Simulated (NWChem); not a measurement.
NMR shielding calculation, with input and output: PF3

The run: NMR shielding calculation of PF3. Method and program: B3LYP/pcseg-0, RKS (NWChem 7.3.0).

The geometry comes from this level: PBE0-D4/def2-TZVP.

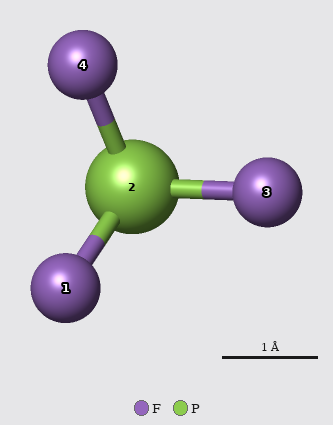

*The input geometry (ball-and-stick view, seen at a tilt; atoms are numbered from 1 in the order of the input).*

Bond lengths as drawn: F–P 1.57 Å.

Input file
```
start nw
title "F3P"
memory 2200 mb

geometry noautosym nocenter noautoz
 F     0.834400   -0.663200    0.874500
 P    -0.297500    0.314600    0.392300
 F    -1.061900   -0.696500   -0.536900
 F     0.525000    1.045200   -0.730000
end

basis spherical bse
 * library pcseg-0
end

dft
 xc b3lyp
 grid fine
 convergence energy 1e-08
 maxiter 100
 mulliken
 print low
end

property
 shielding
end

task dft property
```

Command:
```bash
nwchem nw.nw > nw.out
```

The program's output
```
Northwest Computational Chemistry Package (NWChem) 7.3.0
             --------------------------------------------------------

           Job information
           ---------------

    nwchem branch   = 7.3.0
    use scalapack   = T
    input           = nw.nw
    prefix          = nw.
    data base       = ./nw.db
    status          = startup
    nproc           =        1

           Memory information
           ------------------

    heap     =     72089600 doubles =      550.0 Mbytes
    stack    =     72089597 doubles =      550.0 Mbytes
    global   =    144179200 doubles =     1100.0 Mbytes (distinct from heap & stack)
    total    =    288358397 doubles =     2200.0 Mbytes
    verify   = yes
    hardfail = no

           Directory information
           ---------------------

  0 permanent = .
  0 scratch   = .

                                NWChem Input Module
                                -------------------

                                        F3P
                                        ---

 Scaling coordinates for geometry "geometry" by  1.889725989
 (inverse scale =  0.529177249)

                             Geometry "geometry" -> ""
                             -------------------------

 Output coordinates in angstroms (scale by  1.889725989 to convert to a.u.)

  No.       Tag          Charge          X              Y              Z
 ---- ---------------- ---------- -------------- -------------- --------------
    1 F                    9.0000     0.83440000    -0.66320000     0.87450000
    2 P                   15.0000    -0.29750000     0.31460000     0.39230000
    3 F                    9.0000    -1.06190000    -0.69650000    -0.53690000
    4 F                    9.0000     0.52500000     1.04520000    -0.73000000

      Atomic Mass
      -----------

      F                 18.998400
      P                 30.973760

 Effective nuclear repulsion energy (a.u.)     190.7621063181

            Nuclear Dipole moment (a.u.)
            ----------------------------
        X                 Y               Z
 ---------------- ---------------- ----------------
    -3.3731608896     3.5687475294     4.4463362785

            XYZ format geometry
            -------------------
     4
 geometry
 F                     0.83440000    -0.66320000     0.87450000
 P                    -0.29750000     0.31460000     0.39230000
 F                    -1.06190000    -0.69650000    -0.53690000
 F                     0.52500000     1.04520000    -0.73000000

 ==============================================================================
                                internuclear distances
 ------------------------------------------------------------------------------
       center one      |      center two      | atomic units |  angstroms
 ------------------------------------------------------------------------------
    2 P                |   1 F                |     2.96982  |     1.57156
    3 F                |   2 P                |     2.96996  |     1.57164
    4 F                |   2 P                |     2.96984  |     1.57157
 ------------------------------------------------------------------------------
                         number of included internuclear distances:          3
 ==============================================================================

 ==============================================================================
                                 internuclear angles
 ------------------------------------------------------------------------------
        center 1       |       center 2       |       center 3       |  degrees
 ------------------------------------------------------------------------------
    1 F                |   2 P                |   3 F                |    97.55
    1 F                |   2 P                |   4 F                |    97.55
    3 F                |   2 P                |   4 F                |    97.55
 ------------------------------------------------------------------------------
                            number of included internuclear angles:          3
 ==============================================================================

 Summary of "ao basis" -> "" (spherical)
 ------------------------------------------------------------------------------
       Tag                 Description            Shells   Functions and Types
 ---------------- ------------------------------  ------  ---------------------
 *                          pcseg-0                   on all atoms

                              NWChem Property Module
                              ----------------------

                                        F3P

  itol2e modified to match energy
  convergence criterion.

                                 NWChem DFT Module
                                 -----------------

                                        F3P

                      Basis "ao basis" -> "ao basis" (spherical)
                      -----
  [basis functions not shown]

 Summary of "ao basis" -> "ao basis" (spherical)
 ------------------------------------------------------------------------------
       Tag                 Description            Shells   Functions and Types
 ---------------- ------------------------------  ------  ---------------------
 F                          pcseg-0                  5        9   3s2p
 P                          pcseg-0                  7       13   4s3p

  Caching 1-el integrals
   Time after variat. SCF:      0.1

     ---------------------------------------------
      Total Density - Mulliken Population Analysis
     ---------------------------------------------

    Atom       Charge   Shell Charges
 -----------   ------   -------------------------------------------------------
    1 F    9     9.66   1.99  1.03  0.93  2.53  3.17
    2 P   15    13.03   2.00  2.01  0.96  0.68  5.84  0.73  0.80
    3 F    9     9.66   1.99  1.03  0.93  2.53  3.17
    4 F    9     9.66   1.99  1.03  0.93  2.53  3.17
   Time prior to 1st pass:      0.1

           Memory utilization after 1st SCF pass:
           Heap Space remaining (MW):       37.39            37389856
          Stack Space remaining (MW):       72.09            72089220

   convergence    iter        energy       DeltaE   RMS-Dens  Diis-err    time
 ---------------- ----- ----------------- --------- --------- ---------  ------
 d= 0,ls=0.0,diis     1   -639.5355072317 -8.30D+02  4.12D-02  7.89D-01     0.3
 d= 0,ls=0.0,diis     2   -639.5243490794  1.12D-02  1.78D-02  1.36D+00     0.5
 d= 0,ls=0.0,diis     3   -639.6454440299 -1.21D-01  2.82D-03  1.32D-02     0.7
 d= 0,ls=0.0,diis     4   -639.6463285666 -8.85D-04  6.88D-04  5.99D-04     0.9
 d= 0,ls=0.0,diis     5   -639.6463935992 -6.50D-05  2.12D-05  8.43D-07     1.1
 d= 0,ls=0.0,diis     6   -639.6463936912 -9.19D-08  3.59D-06  1.71D-08     1.3
 d= 0,ls=0.0,diis     7   -639.6463936911  8.84D-11  1.86D-06  2.08D-08     1.5

         Total DFT energy =     -639.646393691084
      One electron energy =    -1266.428876553650
           Coulomb energy =      490.718830652998
    Exchange-Corr. energy =      -54.698454108509
 Nuclear repulsion energy =      190.762106318077

 Numeric. integr. density =       41.999999842194

     Total iterative time =      1.5s

     ---------------------------------------------
      Total Density - Mulliken Population Analysis
     ---------------------------------------------

    Atom       Charge   Shell Charges
 -----------   ------   -------------------------------------------------------
    1 F    9     9.48   1.98  1.03  0.98  2.44  3.04
    2 P   15    13.57   2.00  2.00  1.20  0.51  5.84  1.12  0.91
    3 F    9     9.48   1.98  1.03  0.98  2.44  3.04
    4 F    9     9.48   1.98  1.03  0.98  2.44  3.04

     -------------------------------------------
      Total Density - Lowdin Population Analysis
     -------------------------------------------

    Atom       Charge   Shell Charges
 -----------   ------   -------------------------------------------------------
    1 F    9     9.38   1.97  1.00  0.90  2.46  3.05
    2 P   15    13.87   2.00  1.94  0.96  0.72  5.68  1.26  1.30
    3 F    9     9.38   1.97  1.00  0.90  2.46  3.05
    4 F    9     9.38   1.97  1.00  0.90  2.46  3.05

          -----------------------------------------
          Chemical Shielding Tensors (GIAO, in ppm)
          -----------------------------------------

                                NWChem CPHF Module
                                ------------------

  scftype          =     RHF
  nclosed          =       21
  nopen            =        0
  variables        =      399
  # of vectors     =        3
  tolerance        = 0.10D-03
  level shift      = 0.00D+00
  max iterations   =       50
  max subspace     =       30

 SCF residual:    7.2223900257666345E-006

Iterative solution of linear equations
  No. of variables      399
  No. of equations        3
  Maximum subspace       30
        Iterations       50
       Convergence  1.0D-04
        Start time      3.1

   iter   nsub   residual    time
   ----  ------  --------  ---------
     1      3    3.90D-01       3.7
     2      6    1.16D-02       4.2
     3      9    6.94D-04       4.7
     4     12    3.78D-05       5.2

 Wrote CPHF data to ./nw.shieldcphf

 Calc. par tensor-> nonrel
      Atom:    1  F
        Diamagnetic
    480.6258     -7.5541      5.9047
     -7.5541    477.9316     -5.1112
      5.9047     -5.1112    474.0387

        Paramagnetic
   -146.6879    -20.8901    -24.0559
    -20.8901   -147.5421      1.0923
    -24.0559      1.0923   -354.4846

        Total Shielding Tensor
    333.9378    -28.4442    -18.1512
    -28.4442    330.3895     -4.0189
    -18.1512     -4.0189    119.5541

           isotropic =     261.2938
          anisotropy =     149.7473

          Principal Components and Axis System
                 1           2           3
              361.1253    304.9232    117.8329

      1         0.7361      0.6712      0.0877
      2        -0.6754      0.7368      0.0306
      3        -0.0441     -0.0817      0.9957

      Atom:    2  P
        Diamagnetic
    958.2909      1.6170      2.0168
      1.6170    958.1104     -2.1327
      2.0168     -2.1327    957.1610

        Paramagnetic
   -811.0739    -54.9648    -68.5561
    -54.9648   -804.9418     72.4946
    -68.5561     72.4946   -772.6674

        Total Shielding Tensor
    147.2170    -53.3479    -66.5393
    -53.3479    153.1686     70.3619
    -66.5393     70.3619    184.4935

           isotropic =     161.6264
          anisotropy =     194.6173

          Principal Components and Axis System
                 1           2           3
              291.3712     96.7628     96.7450

      1        -0.5092      0.8103     -0.2900
      2         0.5384      0.5628      0.6272
      3         0.6715      0.1632     -0.7228

      Atom:    3  F
        Diamagnetic
    477.5045      7.1645      6.4926
      7.1645    478.4460      5.8950
      6.4926      5.8950    476.6374

        Paramagnetic
   -350.7565      0.9887     36.5411
      0.9887   -146.7095     21.1114
     36.5411     21.1114   -151.2843

        Total Shielding Tensor
    126.7480      8.1532     43.0337
      8.1532    331.7365     27.0064
     43.0337     27.0064    325.3531

           isotropic =     261.2792
          anisotropy =     149.8015

          Principal Components and Axis System
                 1           2           3
              361.1469    304.8960    117.7947

      1         0.1537     -0.1309      0.9794
      2         0.6911      0.7227     -0.0119
      3         0.7062     -0.6787     -0.2015

      Atom:    4  F
        Diamagnetic
    475.8784      5.6313     -5.8604
      5.6313    477.0458     -7.6940
     -5.8604     -7.6940    479.6706

        Paramagnetic
   -152.7298     14.6003    -19.1058
     14.6003   -355.3106    -15.1722
    -19.1058    -15.1722   -140.6753

        Total Shielding Tensor
    323.1485     20.2315    -24.9663
     20.2315    121.7353    -22.8662
    -24.9663    -22.8662    338.9953

           isotropic =     261.2930
          anisotropy =     149.7528

          Principal Components and Axis System
                 1           2           3
              361.1282    304.9182    117.8327

      1        -0.5909      0.8021     -0.0865
      2        -0.1261      0.0141      0.9919
      3         0.7968      0.5971      0.0928

 Task  times  cpu:        5.2s     wall:        5.2s
 Total times  cpu:        5.2s     wall:        5.2s
```

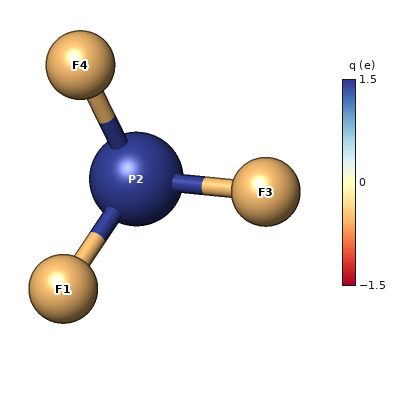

*Mulliken charges, as the colour of each atom (ball-and-stick view, seen on its broad side; atoms are numbered from 1 in the order of the input).*

By element: F −0.48 and P +1.43 e.

Key numbers

```csv
quantity,value
outcome,converged
total energy,−639.646394 hartree
"isotropic shielding, F",261.3 ppm
"isotropic shielding, P",161.6 ppm
hardware,"1 thread of Intel Xeon (Sapphire Rapids), 16 GiB of memory available, shared host"
wall time,6 s
peak memory,0.11 GiB
```
